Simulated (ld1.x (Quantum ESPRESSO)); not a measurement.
# A PAW potential for indium, from input to tests

Task: generate the file, and judge it by its errors in other configurations, its logarithmic derivatives, its ghosts and its cutoff.

Method: ld1.x (Quantum ESPRESSO) 7.5, PBE, scalar-relativistic.

**1. Settings**

The settings as typed:

```json
{
 "element": "indium (In, Z = 49)",
 "type": "PAW",
 "frozen core": "[Ar] 3d10",
 "valence charge": "21",
 "reference configuration": "4s2 4p6 4d10 5s2 5p1",
 "partial waves": "4s (bound): rcut 1.15, rcutus 1.40 bohr; 5s (bound): rcut 1.15, rcutus 1.40 bohr; 4p (bound): rcut 1.35, rcutus 1.45 bohr; 5p (bound): rcut 1.35, rcutus 1.45 bohr; 4d (bound): rcut 1.55, rcutus 1.85 bohr; 4d channel at -0.4 Ry: rcut 1.55, rcutus 1.85 bohr",
 "local potential": "all-electron potential smoothed inside 1.15 bohr (lloc = -1)",
 "core correction": "Bessel-smoothed model core, default radius (core density twice the valence density)",
 "augmentation charge": "BESSEL, radius 1.25 bohr"
}
```

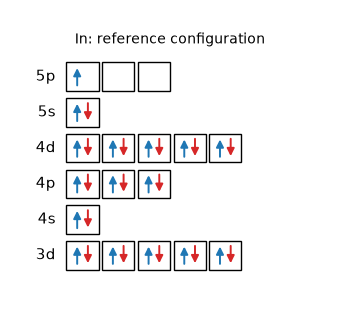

The outer shells as boxes. The arrows follow Hund's rule for the drawing; the calculation itself is spin-unpolarised.

**2. The generation run**

In.in reads:

```
 &input
   title='In', zed=49., rel=1, dft='PBE', iswitch=3,
   config='[Kr] 4d10 5s2 5p1',
   nld=3, rlderiv=2.00, eminld=-11.0, emaxld=5.0, deld=0.04
 /
 &inputp
   pseudotype=3, lpaw=.true., tm=.true., lloc=-1, rcloc=1.15,
   nlcc=.true., new_core_ps=.true.,
   which_augfun='BESSEL', rmatch_augfun=1.25,
   file_pseudopw='In.UPF', file_wfcaegen='ae.wfc', file_wfcncgen='nc.wfc', file_beta='beta', file_chi='chi', file_wfcusgen='us.wfc'
 /
6
4S  1  0   2.00   0.00  1.15  1.40  0.0
5S  2  0   2.00   0.00  1.15  1.40  0.0
4P  2  1   6.00   0.00  1.35  1.45  0.0
5P  3  1   1.00   0.00  1.35  1.45  0.0
4D  3  2  10.00   0.00  1.55  1.85  0.0
4D  3  2   0.00  -0.40  1.55  1.85  0.0
 &test
   configts(1)='4s2 4p6 4d10 5s2 5p1'
 /
```

Started as:

```bash
ld1.x < In.in > In.out
```

What the program wrote to In.out (without the banner and most projector matrices):

```text
     Program LD1 v.7.5
     --------------------------- All-electron run ----------------------------

     In
     scalar relativistic calculation

     atomic number is 49.00
     dft =PBE   lsd =0 sic =0 latt =0  beta=0.20 tr2=1.0E-14
     Exchange-correlation= PBE
                           (   1   4   3   4   0   0   0)
     mesh =1241 r(mesh) = 100.30140 a.u. xmin = -7.00 dx = 0.01250
     1 Ry =  13.60569312 eV, c = 137.03599908

     n l     nl                  e(Ry)          e(Ha)          e(eV)
     1 0     1S 1( 2.00)     -2039.9100     -1019.9550    -27754.3892
     2 0     2S 1( 2.00)      -305.4337      -152.7169     -4155.6374
     2 1     2P 1( 6.00)      -274.1375      -137.0687     -3729.8300
     3 0     3S 1( 2.00)       -57.9587       -28.9793      -788.5681
     3 1     3P 1( 6.00)       -47.7106       -23.8553      -649.1352
     4 0     4S 1( 2.00)        -8.7948        -4.3974      -119.6592
     4 1     4P 1( 6.00)        -5.7424        -2.8712       -78.1300
     3 2     3D 1(10.00)       -31.8038       -15.9019      -432.7123
     4 2     4D 1(10.00)        -1.3688        -0.6844       -18.6233
     5 0     5S 1( 2.00)        -0.6035        -0.3017        -8.2110
     5 1     5P 1( 1.00)        -0.1851        -0.0926        -2.5185

     final scf error:  6.5E-15 reached in  26 iterations

     Etot =  -11763.278081 Ry,   -5881.639040 Ha, -160047.551690 eV

     Ekin =   12261.098761 Ry,    6130.549381 Ha,  166820.747093 eV
     Encl =  -28443.021702 Ry,  -14221.510851 Ha, -386987.024767 eV
     Eh   =    4737.642377 Ry,    2368.821188 Ha,   64458.908302 eV
     Exc  =    -318.997517 Ry,    -159.498758 Ha,   -4340.182318 eV

     normalization and overlap integrals

     s(1S/1S) =  1.000000  <r> =   0.0297  <r2> =    0.0012  r(max) =   0.0192
     s(2S/2S) =  1.000000  <r> =   0.1285  <r2> =    0.0195  r(max) =   0.1090
     s(2P/2P) =  1.000000  <r> =   0.1122  <r2> =    0.0154  r(max) =   0.0870
     s(3S/3S) =  1.000000  <r> =   0.3486  <r2> =    0.1390  r(max) =   0.3153
     s(3P/3P) =  1.000000  <r> =   0.3471  <r2> =    0.1399  r(max) =   0.3075
     s(4S/4S) =  1.000000  <r> =   0.8480  <r2> =    0.8143  r(max) =   0.7658
     s(4P/4P) =  1.000000  <r> =   0.9218  <r2> =    0.9725  r(max) =   0.8152
     s(3D/3D) =  1.000000  <r> =   0.3243  <r2> =    0.1250  r(max) =   0.2581
     s(4D/4D) =  1.000000  <r> =   1.1828  <r2> =    1.6828  r(max) =   0.9354
     s(5S/5S) =  1.000000  <r> =   2.6097  <r2> =    7.8334  r(max) =   2.1612
     s(5P/5P) =  1.000000  <r> =   3.7447  <r2> =   16.6771  r(max) =   2.8453

     ------------------------ End of All-electron run ------------------------

     --------------------- Generating PAW atomic setup --------------------

      Generating local potential from pseudized AE potential:
      Matching radius rcloc =   1.1500

      Local pseudo, rcloc= 1.142 Estimated cut-off energy=    19.27 Ry

      Computing core charge for nlcc:

       r > 0.55 : true rho core
      Core charge pseudized with two Bessel functions
      Integrated core pseudo-charge :  18.01
      Wfc-us  4S rcutus= 1.395  Estimated cut-off energy=    28.50 Ry
      Wfc-us  5S rcutus= 1.395  Estimated cut-off energy=    57.58 Ry
      Wfc-us  4P rcutus= 1.467  Estimated cut-off energy=    39.77 Ry
      Wfc-us  5P rcutus= 1.467  Estimated cut-off energy=    73.46 Ry
      Wfc-us  4D rcutus= 1.837  Estimated cut-off energy=    35.35 Ry
      Wfc-us  4D rcutus= 1.837  Estimated cut-off energy=    52.69 Ry

     Required augmentation: BESSEL   radius:    1.250000
     Suggested rho cutoff for augmentation:  62.28 Ry

     Estimated PAW energy = -658.185410 Ryd

     The PAW screened D coefficients
    20.19877    10.41602     0.00000     0.00000     0.00000     0.00000
    10.41602     4.90502     0.00000     0.00000     0.00000     0.00000
     0.00000     0.00000     1.99836     2.18576     0.00000     0.00000
     0.00000     0.00000     2.18576     0.87094     0.00000     0.00000
     0.00000     0.00000     0.00000     0.00000    -0.89587    -0.29272
     0.00000     0.00000     0.00000     0.00000    -0.29272    -0.10155

     The PAW descreened D coefficients (US)
     8.85198     3.02896     0.00000     0.00000     0.00000     0.00000
     3.02896     0.82642     0.00000     0.00000     0.00000     0.00000
     0.00000     0.00000     5.11868    -0.38627     0.00000     0.00000
     0.00000     0.00000    -0.38627    -0.91231     0.00000     0.00000
     0.00000     0.00000     0.00000     0.00000    10.30194     5.30730
     0.00000     0.00000     0.00000     0.00000     5.30730     2.54892

     ------------------- End of pseudopotential generation -------------------

     [... the all-electron block is printed once more ...]


     Computing logarithmic derivative in   1.99262
     Computing logarithmic derivative in   1.99262
     Computing the partial wave expansion
     R is outside the sphere for l=    0 j= 0.00
     R is outside the sphere for l=    0 j= 0.00
     R is outside the sphere for l=    1 j= 0.00
     R is outside the sphere for l=    1 j= 0.00
     R is outside the sphere for l=    2 j= 0.00
     R is outside the sphere for l=    2 j= 0.00

     ---------------------- Testing the pseudopotential ----------------------

     In
     scalar relativistic calculation

     atomic number is 49.00   valence charge is 21.00
     dft = SLA  PW   PBX  PBC   lsd =0 sic =0 latt =0  beta=0.20 tr2=1.0E-14
     mesh =1241 r(mesh) = 100.30140 xmin = -7.00 dx = 0.01250

     n l     nl             e AE (Ry)        e PS (Ry)    De AE-PS (Ry)
     1 0     4S   1( 2.00)       -8.79479       -8.79469       -0.00010
     2 1     4P   1( 6.00)       -5.74245       -5.74234       -0.00011
     3 2     4D   1(10.00)       -1.36879       -1.36869       -0.00009
     2 0     5S   1( 2.00)       -0.60349       -0.60348       -0.00001
     3 1     5P   1( 1.00)       -0.18511       -0.18510       -0.00001

     eps = 2.1E-15  iter =  7

     Etot =  -11763.278081 Ry,   -5881.639040 Ha, -160047.551690 eV
     Etotps =  -658.185303 Ry,    -329.092652 Ha,   -8955.067255 eV

     Ekin =     500.029029 Ry,     250.014514 Ha,    6803.241520 eV
     Encl =   -1163.520287 Ry,    -581.760144 Ha,  -15830.499973 eV
     Ehrt =     324.303660 Ry,     162.151830 Ha,    4412.376073 eV
     Ecxc =    -318.997705 Ry,    -159.498852 Ha,   -4340.184875 eV
     (Ecc =     -93.943498 Ry,     -46.971749 Ha,   -1278.166406 eV)

     ---------------------- End of pseudopotential test ----------------------
```

It took 1.8 s on 1 thread, shared host. (Generation and the later configuration tests together.)

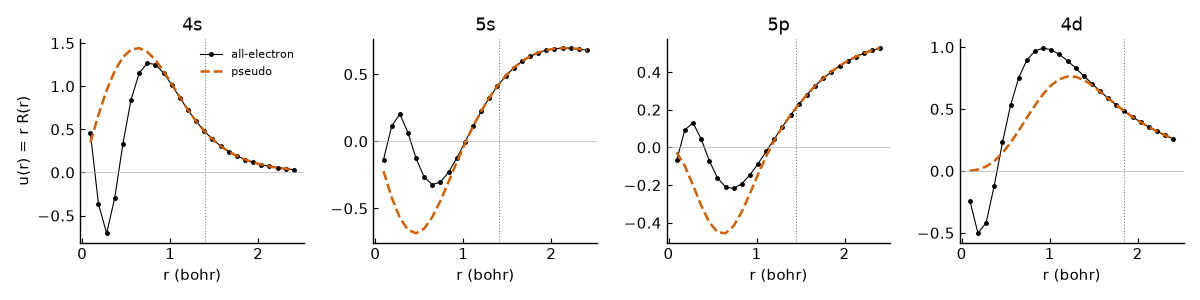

Bound waves of the atom and their pseudo partners (4s, 5s, 5p, 4d), with the matching radii dotted. The curves join 26 sampled radii, too few to resolve the innermost nodes.

**3. Transferability test**

In.test.in reads:

```
 &input
   title='In', zed=49., rel=1, dft='PBE', iswitch=2,
   config='[Kr] 4d10 5s2 5p1'
 /
 &test
   file_pseudo='In.UPF', nconf=8,
   configts(1)='4s2 4p6 4d10 5s2 5p1',
   configts(2)='4s2 4p6 4d10 5s2 5p0',
   configts(3)='4s2 4p6 4d10 5s1 5p0',
   configts(4)='4s2 4p6 4d10 5s0 5p0',
   configts(5)='4s1 4p6 4d10 5s2 5p1',
   configts(6)='4s2 4p6 4d10 5s2 5p0.5',
   configts(7)='4s2 4p6 4d9 5s2 5p2',
   configts(8)='4s2 4p5 4d10 5s2 5p1'
 /
```

Started as:

```bash
ld1.x < In.test.in > In.test.out
```

In.test.out, the pseudopotential blocks:

```text
     ---------------------- Testing the pseudopotential ----------------------

     In
     scalar relativistic calculation

     atomic number is 49.00   valence charge is 21.00
     dft =SLA  PW   PBX  PBC   lsd =0 sic =0 latt =0  beta=0.20 tr2=1.0E-14
     mesh =1241 r(mesh) = 100.30140 xmin = -7.00 dx = 0.01250

     n l     nl             e AE (Ry)        e PS (Ry)    De AE-PS (Ry)
     1 0     4S   1( 2.00)       -8.79479       -8.79469       -0.00010
     2 1     4P   1( 6.00)       -5.74245       -5.74234       -0.00011
     3 2     4D   1(10.00)       -1.36879       -1.36869       -0.00009
     2 0     5S   1( 2.00)       -0.60349       -0.60348       -0.00001
     3 1     5P   1( 1.00)       -0.18511       -0.18510       -0.00001

     eps = 2.1E-15  iter =  7

     Etot =  -11763.278081 Ry,   -5881.639040 Ha, -160047.551690 eV
     Etotps =  -658.185303 Ry,    -329.092652 Ha,   -8955.067255 eV

     Ekin =     500.029029 Ry,     250.014514 Ha,    6803.241520 eV
     Encl =   -1163.520287 Ry,    -581.760144 Ha,  -15830.499973 eV
     Ehrt =     324.303660 Ry,     162.151830 Ha,    4412.376073 eV
     Ecxc =    -318.997705 Ry,    -159.498852 Ha,   -4340.184875 eV
     (Ecc =     -93.943498 Ry,     -46.971749 Ha,   -1278.166406 eV)

     ---------------------- End of pseudopotential test ----------------------

     ---------------------- Testing the pseudopotential ----------------------

     In
     [...]
     n l     nl             e AE (Ry)        e PS (Ry)    De AE-PS (Ry)
     1 0     4S   1( 2.00)       -9.34337       -9.34348        0.00011
     2 1     4P   1( 6.00)       -6.29136       -6.29140        0.00003
     3 2     4D   1(10.00)       -1.91631       -1.91606       -0.00025
     2 0     5S   1( 2.00)       -1.09694       -1.09696        0.00002
     3 1     5P   1( 0.00)       -0.61969       -0.61963       -0.00006

     eps = 6.4E-15  iter = 18

     Etot =  -11762.883901 Ry,   -5881.441951 Ha, -160042.188603 eV
     Etotps =  -657.791053 Ry,    -328.895527 Ha,   -8949.703212 eV
     dEtot_ae =       0.394180 Ry
     dEtot_ps =       0.394250 Ry,   Delta E=      -0.000070 Ry

     [...]
     ---------------------- End of pseudopotential test ----------------------

     ---------------------- Testing the pseudopotential ----------------------

     In
     [...]
     n l     nl             e AE (Ry)        e PS (Ry)    De AE-PS (Ry)
     1 0     4S   1( 2.00)      -10.12208      -10.12152       -0.00056
     2 1     4P   1( 6.00)       -7.06995       -7.06886       -0.00109
     3 2     4D   1(10.00)       -2.68486       -2.68515        0.00028
     2 0     5S   1( 1.00)       -1.73982       -1.74006        0.00024
     3 1     5P   1( 0.00)       -1.19185       -1.19191        0.00006

     eps = 2.4E-15  iter = 16

     Etot =  -11761.470178 Ry,   -5880.735089 Ha, -160022.953921 eV
     Etotps =  -656.376997 Ry,    -328.188499 Ha,   -8930.463997 eV
     dEtot_ae =       1.807903 Ry
     dEtot_ps =       1.808306 Ry,   Delta E=      -0.000403 Ry

     [...]
     ---------------------- End of pseudopotential test ----------------------

     ---------------------- Testing the pseudopotential ----------------------

     In
     [...]
     n l     nl             e AE (Ry)        e PS (Ry)    De AE-PS (Ry)
     1 0     4S   1( 2.00)      -10.97255      -10.97280        0.00025
     2 1     4P   1( 6.00)       -7.91933       -7.91747       -0.00186
     3 2     4D   1(10.00)       -3.51966       -3.52151        0.00185
     2 0     5S   1( 0.00)       -2.43012       -2.43180        0.00167
     3 1     5P   1( 0.00)       -1.81351       -1.81405        0.00054

     eps = 7.6E-15  iter = 21

     Etot =  -11759.388675 Ry,   -5879.694338 Ha, -159994.633626 eV
     Etotps =  -654.294367 Ry,    -327.147184 Ha,   -8902.128376 eV
     dEtot_ae =       3.889406 Ry
     dEtot_ps =       3.890936 Ry,   Delta E=      -0.001530 Ry

     [...]
     ---------------------- End of pseudopotential test ----------------------

     ---------------------- Testing the pseudopotential ----------------------

     In
     [...]
     n l     nl             e AE (Ry)        e PS (Ry)    De AE-PS (Ry)
     1 0     4S   1( 1.00)       -9.99313       -9.99748        0.00434
     2 1     4P   1( 6.00)       -6.90892       -6.91376        0.00484
     3 2     4D   1(10.00)       -2.43824       -2.44144        0.00320
     2 0     5S   1( 2.00)       -1.28719       -1.28657       -0.00062
     3 1     5P   1( 1.00)       -0.74785       -0.74809        0.00025

     eps = 4.1E-16  iter = 17

     Etot =  -11753.903445 Ry,   -5876.951723 Ha, -159920.003276 eV
     Etotps =  -648.804988 Ry,    -324.402494 Ha,   -8827.441567 eV
     dEtot_ae =       9.374635 Ry
     dEtot_ps =       9.380315 Ry,   Delta E=      -0.005680 Ry

     [...]
     ---------------------- End of pseudopotential test ----------------------

     ---------------------- Testing the pseudopotential ----------------------

     In
     [...]
     n l     nl             e AE (Ry)        e PS (Ry)    De AE-PS (Ry)
     1 0     4S   1( 2.00)       -9.05130       -9.05130       -0.00001
     2 1     4P   1( 6.00)       -5.99911       -5.99909       -0.00003
     3 2     4D   1(10.00)       -1.62509       -1.62493       -0.00016
     2 0     5S   1( 2.00)       -0.83741       -0.83741       -0.00000
     3 1     5P   1( 0.50)       -0.39025       -0.39022       -0.00003

     eps = 3.0E-15  iter = 18

     Etot =  -11763.135469 Ry,   -5881.567734 Ha, -160045.611355 eV
     Etotps =  -658.042662 Ry,    -329.021331 Ha,   -8953.126518 eV
     dEtot_ae =       0.142612 Ry
     dEtot_ps =       0.142642 Ry,   Delta E=      -0.000030 Ry

     [...]
     ---------------------- End of pseudopotential test ----------------------

     ---------------------- Testing the pseudopotential ----------------------

     In
     [...]
     n l     nl             e AE (Ry)        e PS (Ry)    De AE-PS (Ry)
     1 0     4S   1( 2.00)       -9.28486       -9.28756        0.00270
     2 1     4P   1( 6.00)       -6.21432       -6.21525        0.00093
     3 2     4D   1( 9.00)       -1.77783       -1.77942        0.00158
     2 0     5S   1( 2.00)       -0.75443       -0.75470        0.00027
     3 1     5P   1( 2.00)       -0.27030       -0.27023       -0.00007

     eps = 2.3E-15  iter = 20

     Etot =  -11761.932561 Ry,   -5880.966280 Ha, -160029.244958 eV
     Etotps =  -656.838838 Ry,    -328.419419 Ha,   -8936.747657 eV
     dEtot_ae =       1.345520 Ry
     dEtot_ps =       1.346466 Ry,   Delta E=      -0.000946 Ry

     [...]
     ---------------------- End of pseudopotential test ----------------------

     ---------------------- Testing the pseudopotential ----------------------

     In
     [...]
     n l     nl             e AE (Ry)        e PS (Ry)    De AE-PS (Ry)
     1 0     4S   1( 2.00)       -9.96024       -9.96507        0.00483
     2 1     4P   1( 5.00)       -6.88032       -6.88765        0.00732  !
     3 2     4D   1(10.00)       -2.41876       -2.41993        0.00117
     2 0     5S   1( 2.00)       -1.28665       -1.28531       -0.00133
     3 1     5P   1( 1.00)       -0.74777       -0.74783        0.00007

     eps = 2.1E-15  iter = 19

     Etot =  -11756.985579 Ry,   -5878.492790 Ha, -159961.937845 eV
     Etotps =  -651.885527 Ry,    -325.942763 Ha,   -8869.354431 eV
     dEtot_ae =       6.292502 Ry
     dEtot_ps =       6.299776 Ry,   Delta E=      -0.007275 Ry

     [...]
     ---------------------- End of pseudopotential test ----------------------
```

The tests as a table, with energies relative to 4s2 4p6 4d10 5s2 5p1.

```csv
valence configuration,charge,ΔE all-electron (eV),error AE − PS (meV)
4s2 4p6 4d10 5s2 5p0,+1,5.363,-1.0
4s2 4p6 4d10 5s1 5p0,+2,24.598,-5.5
4s2 4p6 4d10 5s0 5p0,+3,52.918,-21
4s1 4p6 4d10 5s2 5p1,+1,127.548,-77
4s2 4p6 4d10 5s2 5p0.5,+0.5,1.940,-0.4
4s2 4p6 4d9 5s2 5p2,0,18.307,-13
4s2 4p5 4d10 5s2 5p1,+1,85.614,-99
```

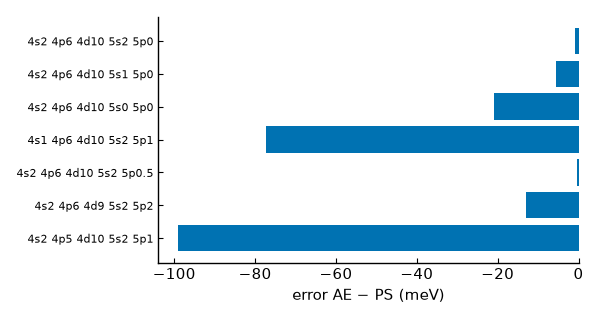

Error of the potential in each test configuration.

**4. Logarithmic derivatives**

Taken from the files of the generation run. The phase is arctan(r·u′/u) with u = r·R, unwrapped, with energies in Ry. A pole is an energy at which the radial function vanishes at the test radius. The pseudo phase is shifted by a multiple of π to meet the all-electron one at the reference energy. Levels narrower than the energy grid can be missing from the poles. Left out: p, where the overlap operator is not positive , so their phases aren't trusted. The last column is the largest difference on the grid between −1 and +1 Ry.

| channel | radius (bohr) | reference (Ry) | poles AE | poles PS | window around the reference with phases within 0.05 rad (Ry) | largest difference near zero (rad) |
| --- | --- | --- | --- | --- | --- | --- |
| s | 1.99 | -0.60 | -8.73, 4.56 | -8.73, 4.56 | the whole range | 0.000 |
| d | 1.99 | -1.37 | -0.83 | -2.29, -0.83 | -2.0 to 2.2 | 0.007 |

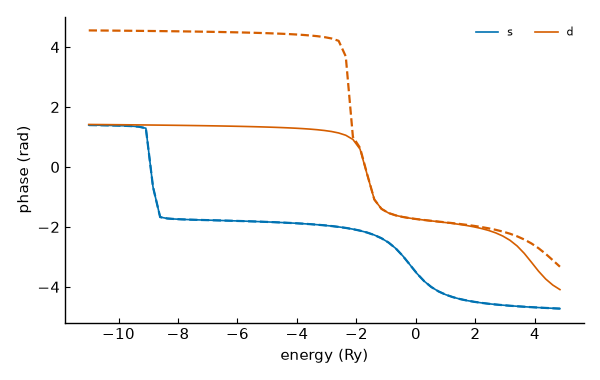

Phases by channel: all-electron solid, pseudo dashed.

**5. Cutoff and ghost test in a Bessel basis**

A separate test, outside the generator: the pseudo-atom's Hamiltonian at the reference potential is diagonalised in spherical Bessel functions j_l(qr) that vanish at 20 bohr, with q² up to the cutoff.

No cutoffs are read. The overlap operator is not positive in p (lowest eigenvalue -0.069), so the test is not defined there. Ghost test: ghost state, bound below the all-electron valence or empty levels of the same l: d at -31.5 eV (p not tested).

**6. Summary of results**

| quantity | value |
| --- | --- |
| cutoffs | not determined |
| bound ghosts | d at -31.46 eV |
| largest test error (AE − PS) | -99 meV, for 4s2 4p5 4d10 5s2 5p1 |
| largest phase difference near zero energy, channels read | 0.007 rad |
| lowest eigenvalue of the overlap (Bessel basis) | -0.069 (p) |

In words: It has a bound ghost (d), a state that the atom doesn't have, and that rules the file out. The overlap operator is not positive definite in p, so a plane-wave run would break down once the basis is large enough. The worst unpolarised test, 4s2 4p5 4d10 5s2 5p1, is off by 99 meV on 85.6 eV; by total energies transferability rates as fair. That test lies far up in energy; among those under 40 eV, nearer to bonding, the largest error is 13 meV. No cutoffs are read. Near zero energy the phases of the channels with partial waves that could be evaluated agree within 0.007 rad. The pseudo curves have a pole with no partner nearby in the atom's: d at -2.29 Ry. These are tests on the free atom; a crystal test is still owed.
